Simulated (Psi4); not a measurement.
**Optimise calculation, with input and output: GaPH4**

System: GaPH4, SMILES [PH2][GaH2].
Method: SVWN-RPA/STO-3G, RKS (Psi4 1.11).

The run did not end well. The geometry comes from this level: GFN2-xTB.

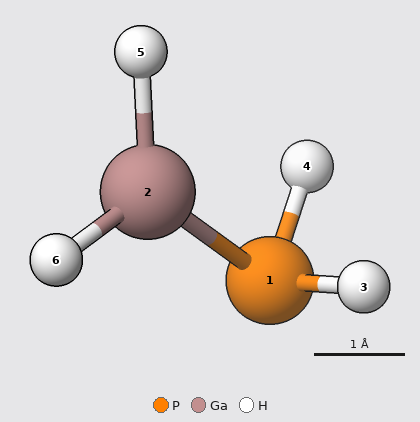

Figure 1. The structure as given in the input (ball-and-stick view, seen at a tilt; atoms are numbered from 1 in the order of the input). Sticks mark near contacts.

### Input (calc.py)
```python
import psi4

psi4.set_memory(1600000000)
psi4.set_num_threads(1)
psi4.core.set_output_file('output.dat', False)

molecule = psi4.geometry("""
P     -1.26443465    -2.52072457     0.47418898
Ga    -0.12411721     1.71804451     0.11342136
H      1.12202489    -3.07037032     1.49724891
H     -0.38523957    -2.95687336    -1.98967374
H      1.32730584     2.95332068    -2.23061382
H     -0.67553930     3.87662197     2.13542832
units au
""")

options = {'d_convergence': 1e-06, 'maxiter': 100, 'soscf': True, 'soscf_start_convergence': 0.001}
psi4.set_options(options)

e = psi4.optimize("svwn/STO-3G", molecule=molecule)
print(f'total energy {e:.8f} hartree = {e * 27.211386:.5f} eV')
print(molecule.to_string(dtype='xyz', units='Angstrom'))
```

Run on 1 thread of Intel Xeon @ 2.50GHz (Skylake/Cascade Lake), 16 GiB of memory available, shared host.

Launch command:
```bash
python calc.py
```

### Log
```
gradient() will perform analytic gradient computation.

   => Loading Basis Set <=

    Name: STO-3G
    Role: ORBITAL
    Keyword: BASIS

         ---------------------------------------------------------
                                   SCF
                              RKS Reference
                        1 Threads,   1525 MiB Core
         ---------------------------------------------------------

  ==> Geometry <==

    Molecular point group: c1
    Full point group: C1

    Geometry (in Bohr), charge = 0, multiplicity = 1:

       Center              X                  Y                   Z               Mass
    ------------   -----------------  -----------------  -----------------  -----------------
         P           -0.818755373726    -2.916660379711     0.263347967031    30.973761998420
         GA           0.321562066274     1.322108700289    -0.097419652969    68.925573500000
         H            1.567704166274    -3.466306129711     1.286407897031     1.007825032230
         H            0.060439706274    -3.352809169711    -2.200514752969     1.007825032230
         H            1.772985116274     2.557384870289    -2.441454832969     1.007825032230
         H           -0.229860023726     3.480686160289     1.924587307031     1.007825032230

  Running in c1 symmetry.

  Rotational constants: A =      2.33166  B =      0.13087  C =      0.12755 [cm^-1]
  Rotational constants: A =  69901.49080  B =   3923.26900  C =   3823.92818 [MHz]
  Nuclear repulsion =  155.081785209322902

  Charge       = 0
  Multiplicity = 1
  Electrons    = 50
  Nalpha       = 25
  Nbeta        = 25

  ==> Algorithm <==

  SCF Algorithm Type is DF.
  DIIS enabled.
  MOM disabled.
  Fractional occupation disabled.
  Guess Type is SAD.
  Energy threshold   = 1.00e-08
  Density threshold  = 1.00e-06
  Integral threshold = 1.00e-12

  ==> Primary Basis <==

  Basis Set: STO-3G
    Blend: STO-3G
    Number of shells: 17
    Number of basis functions: 31
    Number of Cartesian functions: 32
    Spherical Harmonics?: true
    Max angular momentum: 2

  ==> DFT Potential <==

   => LibXC <=

    Version 7.1.2

   => Composite Functional: SVWN <=

    Slater exchange
    Vosko, Wilk & Nusair (VWN5_RPA)

    Deriv               =              1
    GGA                 =          FALSE
    Meta                =          FALSE

    Exchange Hybrid     =          FALSE
    MP2 Hybrid          =          FALSE

   => Exchange Functionals <=

    1.0000         XC_LDA_X

   => Correlation Functionals <=

    1.0000   XC_LDA_C_VWN_RPA

   => LibXC Density Thresholds  <==

    XC_LDA_C_VWN_RPA:  1.00E-15
    XC_LDA_X:  1.00E-15

   => Molecular Quadrature <=

    Radial Scheme          =       TREUTLER
    Pruning Scheme         =           NONE
    Nuclear Scheme         =       TREUTLER

    Blocking Scheme        =         OCTREE
    BS radius alpha        =              1
    Pruning alpha          =              1
    Radial Points          =             75
    Spherical Points       =            302
    Total Points           =         128213
    Total Blocks           =           1033
    Max Points             =            255
    Max Functions          =             30
    Weights Tolerance      =       1.00E-15

   => Loading Basis Set <=

    Name: (STO-3G AUX)
    Role: JKFIT
    Keyword: DF_BASIS_SCF

  ==> Integral Setup <==

  DFHelper Memory: AOs need 0.005 GiB; user supplied 1.099 GiB.
  SCF_SUBTYPE=INCORE selected. In-core MEM_DF algorithm will be used.
  Using in-core AOs.

  ==> MemDFJK: Density-Fitted J/K Matrices <==

    J tasked:                   Yes
    K tasked:                    No
    wK tasked:                   No
    Memory [MiB]:              1125
    Algorithm:                 Core
    Schwarz Cutoff:           1E-12
    Mask sparsity (%):       5.2029
    Fitting Condition:        1E-10

   => Auxiliary Basis Set <=

  Basis Set: (STO-3G AUX)
    Blend: DEF2-UNIVERSAL-JKFIT
    Number of shells: 122
    Number of basis functions: 466
    Number of Cartesian functions: 606
    Spherical Harmonics?: true
    Max angular momentum: 5

  Cached 100.0% of DFT collocation blocks in 0.019 [GiB].

  Minimum eigenvalue in the overlap matrix is 2.8613633852E-01.
  Reciprocal condition number of the overlap matrix is 1.3988018130E-01.
    Using symmetric orthogonalization.

  ==> Pre-Iterations <==

  SCF Guess: Superposition of Atomic Densities via on-the-fly atomic UHF (no occupation information).

   -------------------------
    Irrep   Nso     Nmo
   -------------------------
     A         31      31
   -------------------------
    Total      31      31
   -------------------------

  ==> Iterations <==

                           Total Energy        Delta E     RMS |[F,P]|

   @DF-RKS iter SAD: -2236.29926784043346   -2.23630e+03   0.00000e+00
   @DF-RKS iter   1: -2236.52415484825997   -2.24887e-01   3.11763e-02 ADIIS/DIIS
   @DF-RKS iter   2: -2192.94312590314712    4.35810e+01   8.33182e-02 ADIIS/DIIS
   @DF-RKS iter   3: -2237.93796303751697   -4.49948e+01   2.21333e-02 ADIIS/DIIS
   @DF-RKS iter   4: -2238.34691383184963   -4.08951e-01   1.31018e-02 ADIIS/DIIS
   @DF-RKS iter   5: -2238.12196459122833    2.24949e-01   2.08926e-02 ADIIS/DIIS
   @DF-RKS iter   6: -2238.34405259029336   -2.22088e-01   1.55684e-02 ADIIS/DIIS
   @DF-RKS iter   7: -2238.44099672567563   -9.69441e-02   9.89940e-03 ADIIS/DIIS
   @DF-RKS iter   8: -2238.38226094279617    5.87358e-02   1.23213e-02 ADIIS/DIIS
   @DF-RKS iter   9: -2238.39534325902468   -1.30823e-02   1.19202e-02 ADIIS/DIIS
[... 81 lines of further cycles ...]
   @DF-RKS iter  91: -2238.55908282797736   -1.96176e-02   1.52415e-03 ADIIS/DIIS
   @DF-RKS iter  92: -2238.55538984049417    3.69299e-03   2.85101e-03 ADIIS/DIIS
   @DF-RKS iter  93: -2238.55859400546387   -3.20416e-03   1.69061e-03 ADIIS/DIIS
   @DF-RKS iter  94: -2238.34353302070531    2.15061e-01   1.71709e-02 ADIIS/DIIS
   @DF-RKS iter  95: -2238.55853085228910   -2.14998e-01   2.55228e-03 ADIIS/DIIS
   @DF-RKS iter  96: -2238.53895032298578    1.95805e-02   5.12367e-03 ADIIS/DIIS
   @DF-RKS iter  97: -2238.53605783884313    2.89248e-03   5.39772e-03 ADIIS/DIIS
   @DF-RKS iter  98: -2238.53956457519325   -3.50674e-03   5.09019e-03 ADIIS/DIIS
   @DF-RKS iter  99: -2237.56032451799592    9.79240e-01   2.55474e-02 ADIIS/DIIS
   @DF-RKS iter 100: -2238.51509185355008   -9.54767e-01   6.56707e-03 ADIIS/DIIS

PsiException: Could not converge SCF iterations in 100 iterations.

  Failed to converge.
```

### Standard output
```
Some dependencies such as QCElemental have not yet finished migration to pydantic v2. If issues are encountered please downgrade pydantic or upgrade QCElemental as appropriate
Traceback (most recent call last):
  [frames left out]
psi4.driver.p4util.exceptions.SCFConvergenceError: Could not converge SCF iterations in 100 iterations.
```

### What the run reported

- outcome: not converged
- wall time: 12 s
- peak memory: 0.25 GiB

### Diagnosis

The run did not converge: “psi4.driver.p4util.exceptions.SCFConvergenceError: Could not converge SCF iterations in 100 iterations.” Its last values are not results.
